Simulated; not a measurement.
# NaY3: candidate structures, part 2 of 3

Aim: relax 2 candidate structures of NaY3 by the same steps and rank them by energy.

DFT PBE, scalar-relativistic, plane waves, PAW.

### Step 4. Relaxing cell and atoms (candidate A)

input.yaml

```yaml
crystal:
  lattice:
    - [5.0488499442, 0.0, 0.0]
    - [0.0, 5.0488499442, 0.0]
    - [0.0, 0.0, 5.0488499442]
  atoms:
    - { symbol: Na, position: [0.0, 0.0, 0.0] }
    - { symbol: "Y", position: [0.0, 0.5, 0.5] }
    - { symbol: "Y", position: [0.5, 0.0, 0.5] }
    - { symbol: "Y", position: [0.5, 0.5, 0.0] }
basis:
  ecutwfc: 420
kpoints:
  mp_grid: { grid: [10, 10, 10] }
hamiltonian:
  xc: pbe
scf:
  occupations: { method: gaussian, width: 0.1 }
output:
  forces: true
  stress: true
  eigenvalues: true
relax:
  adjacent_minimum: "off"
  f_tol: 0.01
  max_steps: 80
  cell: { stress_tol: 0.05 }
```

The run is started by

```
$ dft run input.yaml --threads 1 --pin off --max-ram 2560MiB --backend cpu --events-out ev --progress --plain --runs-dir out
```

What it wrote, shortened:

```text
Warning: RAYON_NUM_THREADS=1 ignored (pool sized by the plan → 1); use --threads N
[...]
Pseudopotentials: kind: paw
Pseudopotential: Na, paw, valence charge 9, recommended cutoff 420 eV (normal), Na.paw
Pseudopotential: Y, paw, valence charge 11, recommended cutoff 420 eV (normal), Y.paw
Functional definition: PBE
[...]
Crystal: 4 atoms, lattice volume = 128.700 Å³
[...]
  cell:  # Å, volume = 130.0393 Å³
    - [5.066307079733997, 3.2098832406453934e-35, -6.419766481290787e-35]
    - [3.2098832406453934e-35, 5.066307079733997, -4.81482486096809e-35]
    - [-9.62964972193618e-35, -4.81482486096809e-35, 5.066307079733997]
  atoms:
    - { symbol: Na, position: [7.947065362193968e-37, -5.587780332514957e-38, -9.933831702220703e-38] }
    - { symbol: Y, position: [-2.3841196085129106e-36, 0.5, 0.5] }
    - { symbol: Y, position: [0.5, -3.042235958814797e-37, 0.5] }
    - { symbol: Y, position: [0.5, 0.5, -9.933831701931542e-38] }
```

It took 71 s on 1 thread of Intel Xeon Platinum 8259CL at 2.50GHz (Skylake/Cascade Lake), shared host; peak memory 0.53 GiB.

Step by step:

| step | E - E(step 1) (eV/cell) | largest force component (eV/Å) | pressure (GPa) | volume (Å³) |
| --- | --- | --- | --- | --- |
| 1 | 0.0000 | 0.0000 | 0.32 | 128.70 |
| 2 | -0.0012 | 0.0000 | 0.05 | 129.81 |
| 3 | -0.0013 | 0.0000 | 0.00 | 130.04 |
| 4 | -0.0013 | 0.0000 | 0.00 | 130.04 |

Step 1 is the start. Step 4 repeats the geometry before it on a plane-wave basis chosen anew for that cell, so its energy need not be comparable with the rows above.

|  | before | after | change |
| --- | --- | --- | --- |
| a (Å) | 5.049 | 5.066 | +0.3 % |
| b (Å) | 5.049 | 5.066 | +0.3 % |
| c (Å) | 5.049 | 5.066 | +0.3 % |
| volume (Å³/atom) | 32.17 | 32.51 | +1.0 % |
| shortest distance (Å) | 3.570 | 3.582 | +0.3 % |
| space group (0.01 Å) | Pm-3m | Pm-3m | same |

The run keeps the 48 symmetry operations of the start, so it could not have lowered the symmetry.

### Step 5. Candidate B: TiAl3 (D0_22) type (I4/mmm, No. 139)

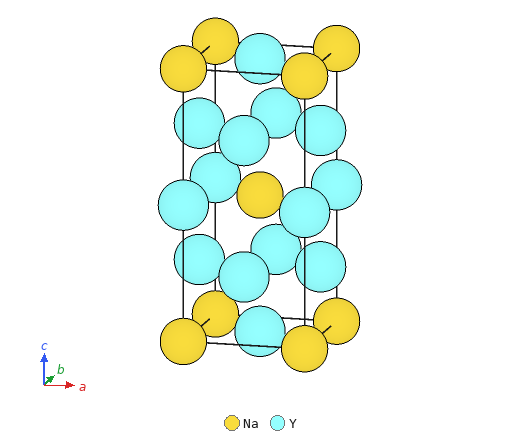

The start of candidate B, seen slightly off an axis (sodium yellow, yttrium light teal); 1×1×1 cells, with atoms on the faces drawn twice.

```cif
data_structure
_symmetry_space_group_name_H-M 'I4/mmm'
_symmetry_Int_Tables_number 139
_cell_length_a 4.4927
_cell_length_b 4.4927
_cell_length_c 10.0357
_cell_angle_alpha 90.000
_cell_angle_beta 90.000
_cell_angle_gamma 90.000
_cell_volume 202.57
loop_
_atom_site_label
_atom_site_type_symbol
_atom_site_symmetry_multiplicity
_atom_site_Wyckoff_symbol
_atom_site_fract_x
_atom_site_fract_y
_atom_site_fract_z
_atom_site_occupancy
Na1 Na 2 a 0.00000 0.00000 0.00000 1
Y1 Y 2 b 0.50000 0.50000 0.00000 1
Y2 Y 4 d 0.50000 0.00000 0.25000 1
```

### Step 6. A first look at the start (candidate B)

input.yaml

```yaml
crystal:
  lattice:
    - [-2.2463681896, 2.2463681896, 5.0178614105]
    - [2.2463681896, -2.2463681896, 5.0178614105]
    - [2.2463681896, 2.2463681896, -5.0178614105]
  atoms:
    - { symbol: Na, position: [0.0, 0.0, 0.0] }
    - { symbol: "Y", position: [0.5, 0.5, 0.0] }
    - { symbol: "Y", position: [0.25, 0.75, 0.5] }
    - { symbol: "Y", position: [0.75, 0.25, 0.5] }
basis:
  ecutwfc: 420
kpoints:
  mp_grid: { grid: [6, 6, 6] }
hamiltonian:
  xc: pbe
scf:
  occupations: { method: gaussian, width: 0.1 }
  lower_state_search: "off"
output:
  forces: true
  stress: true
  eigenvalues: true
```

The run is started by

```
$ dft run input.yaml --threads 1 --pin off --max-ram 2560MiB --backend cpu --events-out ev --progress --plain --runs-dir out
```

What it wrote, shortened:

```text
[...]
SCF converged after 7 iterations
Free energy (F): -13030.404692 eV
[...]
E sigma→0 (E₀):  -13030.394092 eV
Entropy (-TS):   -0.021200 eV (-5.300 meV/atom)
Fermi energy:    10.375077 eV
[...]
--- Forces (eV/Å), atoms counted from 1 ---
  atom   1  Na     0.00000000     0.00000000     0.00000000
  atom   2  Y      0.00000000     0.00000000    -0.00000000
  atom   3  Y      0.00000000    -0.00000000     0.00000000
  atom   4  Y      0.00000000    -0.00000000     0.00000000
[...]
--- Stress (GPa, compression-positive) ---
       11.198382      -0.000000       0.000000
       -0.000000      11.198382      -0.000000
        0.000000       0.000000      11.019846
  P = ⅓ Tr σ = 11.1389 GPa (111.389 kbar)
--- Band table (eV; the first three rows and the last of 30) ---
[... band rows left out ...]
[...]
```

Run time: 6.5 s. Hardware: 1 thread of Intel Xeon Platinum 8259CL at 2.50GHz (Skylake/Cascade Lake), shared host; peak memory 0.45 GiB.

The probe gives pressure 11.1 GPa, largest force 0.00 eV/Å, gap on this mesh none (metal). With stress or forces this large, a rough relaxation on a coarse mesh goes ahead of the careful one.

### Step 7. Coarse relaxation (candidate B)

Edit input.yaml of step 6 so:

```diff
@@ -23 +23,6 @@
   eigenvalues: true
+relax:
+  adjacent_minimum: "off"
+  f_tol: 0.04
+  max_steps: 70
+  cell: { stress_tol: 0.4 }
```

The run is started by

```
$ dft run input.yaml --threads 1 --pin off --max-ram 2560MiB --backend cpu --events-out ev --progress --plain --runs-dir out
```

What it wrote:

```text
Warning: RAYON_NUM_THREADS=1 ignored (pool sized by the plan → 1); use --threads N
[... 9 set-up lines as earlier in the session ...]
Crystal: 4 atoms, lattice volume = 101.284 Å³
Basis set: ecut = 420 eV, 1985 PW (Γ), exchange–correlation on 80×80×80 points (8 copies of the dense FFT grid, shifted against one another)
Bands: 26, of which v1, the nominal top of the filled ones, is band 21 counted from 1 (20 counted from 0)
Symmetry: 16 space group operations
Space group: I4/mmm (ITA 139), of the structure as read, at distance tolerance 4.7e-5 Å
k-points: 30 of 216
[... 8 set-up lines as earlier in the session ...]
SCF iter   1: F=—  HF=-13030.417993 eV  |F-HF|=—  |Δ(HF+E_count)|=         —  Δρ=3.44e-3  dr2=3.75e-2  ethr=1.77e-3  ⟨swp⟩=4.3  Hψ=3056  notcnv=0
preconditioner: auto → Kerker (q_TF=auto, 2.356 Å⁻¹)  [metal: Δε(μ)=0.050 eV  Ē_g=2.303 eV  σ=0.100 eV  W_gap=0.28  n_scr=30 (ndim 8)  ℏωp=11.7 eV  f_vac=0.000  D(μ)=4.30/eV (n_scr^D=32)]
SCF iter   2: F=—  HF=-13030.410666 eV  |F-HF|=—  |Δ(HF+E_count)|=   7.33e-3  Δρ=2.23e-3  dr2=1.85e-2  ethr=8.92e-5  ⟨swp⟩=1.0  Hψ=1023  notcnv=0
SCF iter   3: F=—  HF=-13030.404950 eV  |F-HF|=—  |Δ(HF+E_count)|=   5.72e-3  Δρ=5.47e-4  dr2=6.19e-4  ethr=4.41e-5  ⟨swp⟩=2.0  Hψ=931  notcnv=0
SCF iter   4: F=—  HF=-13030.404729 eV  |F-HF|=—  |Δ(HF+E_count)|=   2.22e-4  Δρ=2.82e-4  dr2=1.12e-4  ethr=1.47e-6  ⟨swp⟩=2.1  Hψ=1255  notcnv=0
SCF iter   5: F=—  HF=-13030.404692 eV  |F-HF|=—  |Δ(HF+E_count)|=   3.68e-5  Δρ=6.92e-5  dr2=5.92e-6  ethr=2.66e-7  ⟨swp⟩=2.4  Hψ=1138  notcnv=0
SCF iter   6: F=—  HF=-13030.404692 eV  |F-HF|=—  |Δ(HF+E_count)|=   8.44e-8  Δρ=2.23e-5  dr2=4.72e-7  ethr=1.41e-8  ⟨swp⟩=2.0  Hψ=1413  notcnv=0
SCF iter   7: F=-13030.404692 eV  HF=-13030.404692 eV  |F-HF|=1.60e-9  |Δ(HF+E_count)|=   7.20e-8  Δρ=3.95e-6  dr2=1.24e-8  ethr=2.38e-10  ⟨swp⟩=5.4  Hψ=2871  notcnv=0
SCF 1 converged in 7 iterations: F = -13030.404692 eV  dr2 = 1.24e-8
relax step   1: F+E_penalty+E_count = -13030.40469189 eV  Δ(F+E_penalty+E_count) = +0.000e0 eV  max|allowed force component| = 6.505e-19 eV/Å  Δτ_max = 0.0000 Å  P = +11.139 GPa  Ω = 101.284 Å³  (7 SCF iters, dr2 threshold 1.00e-7 eV, accepted)
Crystal: 4 atoms, lattice volume = 116.682 Å³
Basis set: ecut = 420 eV, 2273 PW (Γ), exchange–correlation on 80×80×80 points (8 copies of the dense FFT grid, shifted against one another)
[... 2 set-up lines as earlier in the session ...]
iter 1 solved again at ethr=1.11e-4 eV; its pass at ethr=3.10e-3 eV (dr2=4.65e-2 eV) is discarded
SCF iter   1: F=—  HF=-13031.107302 eV  |F-HF|=—  |Δ(HF+E_count)|=         —  Δρ=3.54e-3  dr2=4.66e-2  ethr=1.11e-4  ⟨swp⟩=1.0  Hψ=4114  notcnv=0
preconditioner: auto → Kerker (q_TF=auto, 2.301 Å⁻¹)  [metal: Δε(μ)=0.011 eV  Ē_g=2.148 eV  σ=0.100 eV  W_gap=0.06  n_scr=30 (ndim 8)  ℏωp=10.9 eV  f_vac=0.000  D(μ)=6.13/eV (n_scr^D=68)]
SCF iter   2: F=—  HF=-13031.100525 eV  |F-HF|=—  |Δ(HF+E_count)|=   6.78e-3  Δρ=2.21e-3  dr2=2.02e-2  ethr=1.11e-4  ⟨swp⟩=1.0  Hψ=780  notcnv=0
SCF iter   3: F=—  HF=-13031.094590 eV  |F-HF|=—  |Δ(HF+E_count)|=   5.93e-3  Δρ=5.90e-4  dr2=1.35e-3  ethr=4.80e-5  ⟨swp⟩=2.0  Hψ=926  notcnv=0
SCF iter   4: F=—  HF=-13031.094093 eV  |F-HF|=—  |Δ(HF+E_count)|=   4.97e-4  Δρ=2.54e-4  dr2=7.97e-5  ethr=3.21e-6  ⟨swp⟩=2.1  Hψ=1298  notcnv=0
SCF iter   5: F=—  HF=-13031.094069 eV  |F-HF|=—  |Δ(HF+E_count)|=   2.37e-5  Δρ=8.80e-5  dr2=1.19e-5  ethr=1.90e-7  ⟨swp⟩=2.0  Hψ=1259  notcnv=0
SCF iter   6: F=—  HF=-13031.094065 eV  |F-HF|=—  |Δ(HF+E_count)|=   4.11e-6  Δρ=2.43e-5  dr2=5.91e-7  ethr=2.84e-8  ⟨swp⟩=2.1  Hψ=1367  notcnv=0
SCF iter   7: F=-13031.094065 eV  HF=-13031.094065 eV  |F-HF|=9.99e-10  |Δ(HF+E_count)|=   1.12e-7  Δρ=4.70e-6  dr2=2.29e-8  ethr=9.52e-10  ⟨swp⟩=5.6  Hψ=2922  notcnv=0
SCF 2 converged in 7 iterations: F = -13031.094065 eV  dr2 = 2.29e-8
relax step   2: F+E_penalty+E_count = -13031.09406524 eV  Δ(F+E_penalty+E_count) = -6.894e-1 eV  max|allowed force component| = 6.505e-19 eV/Å  Δτ_max = 0.0000 Å  P = +3.850 GPa  Ω = 116.682 Å³  energy of the carried Pulay correction = -4.468e-4 eV  (7 SCF iters, dr2 threshold 4.00e-7 eV, accepted)
Crystal: 4 atoms, lattice volume = 126.842 Å³
Basis set: ecut = 420 eV, 2519 PW (Γ), exchange–correlation on 80×80×80 points (8 copies of the dense FFT grid, shifted against one another)
iter 1 solved again at ethr=2.80e-5 eV; its pass at ethr=3.10e-3 eV (dr2=1.17e-2 eV) is discarded
SCF iter   1: F=—  HF=-13031.236838 eV  |F-HF|=—  |Δ(HF+E_count)|=         —  Δρ=1.61e-3  dr2=1.18e-2  ethr=2.80e-5  ⟨swp⟩=1.0  Hψ=4185  notcnv=0
preconditioner: auto → Kerker (q_TF=auto, 2.269 Å⁻¹)  [metal: Δε(μ)=0.016 eV  Ē_g=2.042 eV  σ=0.100 eV  W_gap=0.09  n_scr=30 (ndim 8)  ℏωp=10.4 eV  f_vac=0.000  D(μ)=7.09/eV (n_scr^D=68)]
SCF iter   2: F=—  HF=-13031.235285 eV  |F-HF|=—  |Δ(HF+E_count)|=   1.55e-3  Δρ=1.02e-3  dr2=4.99e-3  ethr=2.80e-5  ⟨swp⟩=1.0  Hψ=780  notcnv=0
SCF iter   3: F=—  HF=-13031.233925 eV  |F-HF|=—  |Δ(HF+E_count)|=   1.36e-3  Δρ=2.60e-4  dr2=2.91e-4  ethr=1.19e-5  ⟨swp⟩=2.0  Hψ=924  notcnv=0
SCF iter   4: F=—  HF=-13031.233824 eV  |F-HF|=—  |Δ(HF+E_count)|=   1.01e-4  Δρ=1.11e-4  dr2=2.22e-5  ethr=6.93e-7  ⟨swp⟩=2.0  Hψ=937  notcnv=0
SCF iter   5: F=—  HF=-13031.233819 eV  |F-HF|=—  |Δ(HF+E_count)|=   5.24e-6  Δρ=4.00e-5  dr2=2.10e-6  ethr=5.28e-8  ⟨swp⟩=2.0  Hψ=1288  notcnv=0
SCF iter   6: F=-13031.233818 eV  HF=-13031.233818 eV  |F-HF|=5.22e-8  |Δ(HF+E_count)|=   9.01e-7  Δρ=1.18e-5  dr2=1.33e-7  ethr=9.52e-10  ⟨swp⟩=6.1  Hψ=3566  notcnv=0
SCF 3 converged in 6 iterations: F = -13031.233818 eV  dr2 = 1.33e-7
relax step   3: F+E_penalty+E_count = -13031.23381763 eV  Δ(F+E_penalty+E_count) = -1.398e-1 eV  max|allowed force component| = 2.711e-19 eV/Å  Δτ_max = 0.0000 Å  P = +0.731 GPa  Ω = 126.842 Å³  energy of the carried Pulay correction = -7.089e-4 eV  (6 SCF iters, dr2 threshold 4.00e-7 eV, accepted)
Crystal: 4 atoms, lattice volume = 129.490 Å³
Basis set: ecut = 420 eV, 2535 PW (Γ), exchange–correlation on 80×80×80 points (8 copies of the dense FFT grid, shifted against one another)
iter 1 solved again at ethr=1.56e-6 eV; its pass at ethr=3.10e-3 eV (dr2=6.53e-4 eV) is discarded
SCF iter   1: F=—  HF=-13031.240583 eV  |F-HF|=—  |Δ(HF+E_count)|=         —  Δρ=3.72e-4  dr2=6.70e-4  ethr=1.56e-6  ⟨swp⟩=2.0  Hψ=4401  notcnv=0
preconditioner: auto → Kerker (q_TF=auto, 2.261 Å⁻¹)  [metal: Δε(μ)=0.012 eV  Ē_g=2.018 eV  σ=0.100 eV  W_gap=0.07  n_scr=30 (ndim 8)  ℏωp=10.3 eV  f_vac=0.000  D(μ)=7.25/eV (n_scr^D=76)]
SCF iter   2: F=—  HF=-13031.240500 eV  |F-HF|=—  |Δ(HF+E_count)|=   8.24e-5  Δρ=2.33e-4  dr2=2.63e-4  ethr=1.56e-6  ⟨swp⟩=1.2  Hψ=785  notcnv=0
SCF iter   3: F=—  HF=-13031.240432 eV  |F-HF|=—  |Δ(HF+E_count)|=   6.82e-5  Δρ=6.27e-5  dr2=1.85e-5  ethr=6.26e-7  ⟨swp⟩=2.0  Hψ=917  notcnv=0
SCF iter   4: F=—  HF=-13031.240426 eV  |F-HF|=—  |Δ(HF+E_count)|=   6.21e-6  Δρ=2.39e-5  dr2=1.37e-6  ethr=4.41e-8  ⟨swp⟩=2.0  Hψ=933  notcnv=0
SCF iter   5: F=-13031.240425 eV  HF=-13031.240425 eV  |F-HF|=1.32e-8  |Δ(HF+E_count)|=   3.61e-7  Δρ=5.22e-6  dr2=5.77e-8  ethr=9.52e-10  ⟨swp⟩=5.3  Hψ=2958  notcnv=0
SCF 4 converged in 5 iterations: F = -13031.240425 eV  dr2 = 5.77e-8
relax step   4: F+E_penalty+E_count = -13031.24042543 eV  Δ(F+E_penalty+E_count) = -6.608e-3 eV  max|allowed force component| = 1.301e-18 eV/Å  Δτ_max = 0.0000 Å  P = +0.071 GPa  Ω = 129.490 Å³  energy of the carried Pulay correction = -7.735e-4 eV  (5 SCF iters, dr2 threshold 4.00e-7 eV, accepted)
Basis set: ecut = 420 eV, 2535 PW (Γ), exchange–correlation on 90×90×90 points (8 copies of the dense FFT grid, shifted against one another)
[... 1 set-up line as earlier in the session ...]
iter 1 solved again at ethr=4.69e-8 eV; its pass at ethr=3.10e-3 eV (dr2=1.97e-5 eV) is discarded
SCF iter   1: F=—  HF=-13031.241569 eV  |F-HF|=—  |Δ(HF+E_count)|=         —  Δρ=3.79e-4  dr2=8.32e-6  ethr=4.69e-8  ⟨swp⟩=3.7  Hψ=5464  notcnv=0
preconditioner: auto → Kerker (q_TF=auto, 2.261 Å⁻¹)  [metal: Δε(μ)=0.010 eV  Ē_g=2.017 eV  σ=0.100 eV  W_gap=0.05  n_scr=30 (ndim 8)  ℏωp=10.3 eV  f_vac=0.000  D(μ)=7.22/eV (n_scr^D=76)]
SCF iter   2: F=—  HF=-13031.242296 eV  |F-HF|=—  |Δ(HF+E_count)|=   7.27e-4  Δρ=1.87e-4  dr2=1.45e-6  ethr=1.98e-8  ⟨swp⟩=2.0  Hψ=1353  notcnv=0
SCF iter   3: F=—  HF=-13031.242443 eV  |F-HF|=—  |Δ(HF+E_count)|=   1.47e-4  Δρ=4.62e-5  dr2=1.41e-7  ethr=3.46e-9  ⟨swp⟩=2.0  Hψ=1415  notcnv=0
SCF iter   4: F=—  HF=-13031.242458 eV  |F-HF|=—  |Δ(HF+E_count)|=   1.50e-5  Δρ=3.03e-6  dr2=4.56e-9  ethr=3.36e-10  ⟨swp⟩=2.0  Hψ=1423  notcnv=0
SCF iter   5: F=-13031.242458 eV  HF=-13031.242458 eV  |F-HF|=2.91e-11  |Δ(HF+E_count)|=   3.40e-8  Δρ=3.66e-7  dr2=3.48e-10  ethr=6.10e-12  ⟨swp⟩=4.2  Hψ=2372  notcnv=0
SCF 5 converged in 5 iterations: F = -13031.242458 eV  dr2 = 3.48e-10
relax step   5: F+E_penalty+E_count = -13031.24245844 eV  Δ(F+E_penalty+E_count) = -2.033e-3 eV  max|allowed force component| = 4.337e-19 eV/Å  Δτ_max = 0.0000 Å  P = +0.110 GPa  Ω = 129.490 Å³  stress off target by 1.40e-1 GPa  SCF on the basis re-selected at this cell (its energy is not comparable with the rows above)  (5 SCF iters)
basis re-selected at this cell: Δ(F+E_penalty+E_count) = -2.033e-3 eV, ΔP = +0.038 GPa vs the last step (what re-selecting the basis moved, of the pressure what is left beyond the Pulay correction that the steps carried, after the strain that the cell walked since its last selection, with what the two solves' SCF thresholds leave and, on support functions, any second-order correction that the steps lacked; it is no measure of the basis error at this ecutwfc). The dense FFT grid was sized anew with the basis: this SCF ran on 45×45×45 points, the steps before it on 40×40×40, so part of this shift can come from that change (see relax.cell in the input reference). This SCF's stress stands 1.40e-1 GPa from its target on what of the cell is left free (relax.cell.stress_tol is 4.00e-1 GPa) and its largest allowed force component is 4.34e-19 eV/Å (relax.f_tol is 4.00e-2 eV/Å): within both
SCF converged after 5 iterations
Free energy (F): -13031.242458 eV
Harris-Foulkes:  -13031.242458 eV  (|F-HF|=2.91e-11)
Internal energy: -13031.206342 eV  (E = F + TS)
E sigma→0 (E₀):  -13031.224400 eV
Entropy (-TS):   -0.036117 eV (-9.029 meV/atom)
Fermi energy:    7.732088 eV
--- Per-component energies (eV) ---
  E_band       = -603.275684
  E_kinetic    = 1032.582628
  E_local      = -3237.832789  (includes V_loc(G=0)·N_el)
  E_nonlocal   = 266.394269
  E_hartree    = 1089.399608
  E_xc         = -556.280962
  E_vxc        = -643.712672  (∫ρ·V_xc dr)
  E_paw        = -8739.188473  (= ΣΔE_a)
  E_vpaw       = -199.506067  (= ΣTr[D̂ρ^β])
  E_aug_tail   = -0.000020  (compensation charges beyond the density's cutoff)
  E_ewald      = -2886.280603
  E_smearing   = -0.036117  (= −TS)
  E_closure    = -0.000000  (closes the sum)
  Σ components = -13031.242458   (vs F -13031.242458, Δ=0.00e0)
--- Forces (eV/Å), atoms counted from 1 ---
  atom   1  Na     0.00000000     0.00000000     0.00000000
  atom   2  Y      0.00000000     0.00000000     0.00000000
  atom   3  Y      0.00000000     0.00000000     0.00000000
  atom   4  Y      0.00000000     0.00000000     0.00000000
  max |Σ_I F_I| component: 8.67e-19 eV/Å
--- Stress (GPa, compression-positive) ---
        0.140148       0.000000       0.000000
        0.000000       0.140148       0.000000
       -0.000000       0.000000       0.049631
  P = ⅓ Tr σ = 0.1100 GPa (1.100 kbar)
--- Band table (eV; the first three rows and the last of 30) ---
  k-point 0: bands = ["-44.0403", "-35.2797", "-35.1534", "-35.0911", "-15.9877", "-15.9877", "-15.9678", "-15.3401", "-15.3070", "-15.3070", "-15.2987", "-15.2987", "-15.0736", "-14.9915", "-14.9372", "-14.9372", "3.2548", "6.3847", "6.7122", "7.4794", "8.0008", "8.0008", "8.0231", "8.7066", "8.7066", "8.9521"]
  k-point 1: bands = ["-44.0403", "-35.2783", "-35.1463", "-35.0994", "-15.9894", "-15.9840", "-15.9670", "-15.3704", "-15.3160", "-15.3058", "-15.2687", "-15.2101", "-15.0662", "-15.0448", "-15.0023", "-14.9297", "3.7030", "6.7420", "7.0368", "7.3405", "7.7376", "7.8645", "8.0027", "8.4544", "8.6336", "8.7788"]
  k-point 2: bands = ["-44.0403", "-35.2757", "-35.1317", "-35.1159", "-15.9933", "-15.9860", "-15.9660", "-15.4104", "-15.3476", "-15.3123", "-15.2501", "-15.1950", "-15.0533", "-15.0406", "-15.0107", "-14.9152", "4.8901", "6.4590", "6.8645", "7.6223", "7.6890", "7.8187", "7.9124", "8.0716", "8.5880", "9.3898"]
  k-point 29: bands = ["-44.0403", "-35.2751", "-35.1581", "-35.0911", "-15.9893", "-15.9893", "-15.9632", "-15.3803", "-15.3803", "-15.2149", "-15.2149", "-15.1770", "-15.1683", "-15.0707", "-14.9449", "-14.9449", "4.5457", "5.0063", "6.1807", "7.0612", "7.4504", "7.4504", "7.7114", "8.9356", "9.6662", "10.1553"]
--- Relaxed structure (4 steps of the walk, 4 accepted, 1 SCFs on fresh bases) ---
  F+E_penalty+E_count = -13031.24245844 eV   max|allowed force component| = 4.337e-19 eV/Å   (the final SCF, on the basis selected at the relaxed cell)
  cell:  # Å, volume = 129.4901 Å³
    - [-2.4432285107994756, 2.4432285107994756, 5.423111908816467]
    - [2.4432285107994756, -2.4432285107994756, 5.423111908816467]
    - [2.4432285107994756, 2.4432285107994756, -5.423111908816467]
  atoms:
    - { symbol: Na, position: [-2.004065946876614e-36, -1.897948294094702e-35, -1.4086875014808118e-35] }
    - { symbol: Y, position: [0.5, 0.5, -3.0230381965476584e-36] }
    - { symbol: Y, position: [0.25, 0.7500000000000001, 0.5000000000000001] }
    - { symbol: Y, position: [0.7500000000000001, 0.25, 0.5000000000000001] }
```

Wall time 35 s (1 thread of Intel Xeon Platinum 8259CL at 2.50GHz (Skylake/Cascade Lake), shared host); peak memory 0.5 GiB.

Relaxation path:

| step | E - E(step 1) (eV/cell) | largest force component (eV/Å) | pressure (GPa) | volume (Å³) |
| --- | --- | --- | --- | --- |
| 1 | 0.0000 | 0.0000 | 11.14 | 101.28 |
| 2 | -0.6894 | 0.0000 | 3.85 | 116.68 |
| 3 | -0.8291 | 0.0000 | 0.73 | 126.84 |
| 4 | -0.8357 | 0.0000 | 0.07 | 129.49 |
| 5 | -0.8378 | 0.0000 | 0.11 | 129.49 |

Step 1 is the start. Step 5 repeats the geometry before it on a plane-wave basis chosen anew for that cell, so its energy need not be comparable with the rows above.

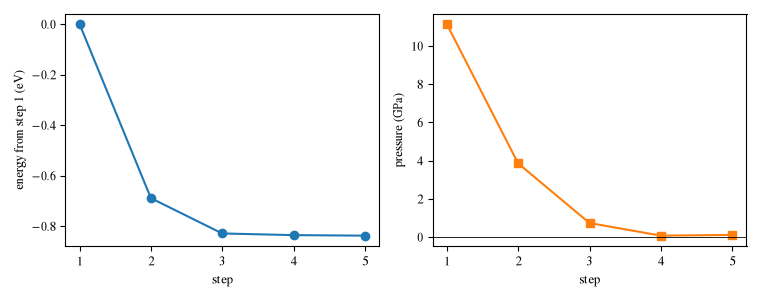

Energy and pressure along the relaxation.

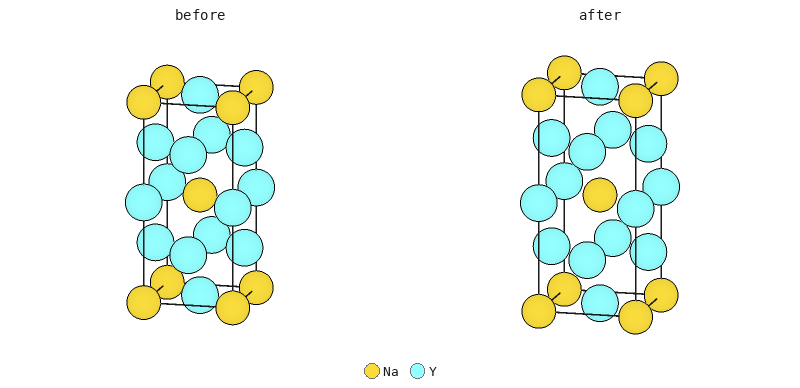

Before and after, at one scale.

Lengths and angles in the start's conventional setting:

|  | before | after | change |
| --- | --- | --- | --- |
| a (Å) | 4.493 | 4.886 | +8.8 % |
| b (Å) | 4.493 | 4.886 | +8.8 % |
| c (Å) | 10.036 | 10.846 | +8.1 % |
| volume (Å³/atom) | 25.32 | 32.37 | +27.8 % |
| shortest distance (Å) | 3.177 | 3.455 | +8.8 % |
| space group (0.01 Å) | I4/mmm | I4/mmm | same |

The run keeps the 16 symmetry operations of the start, so it could not have lowered the symmetry.

[end of part 2 of 3]
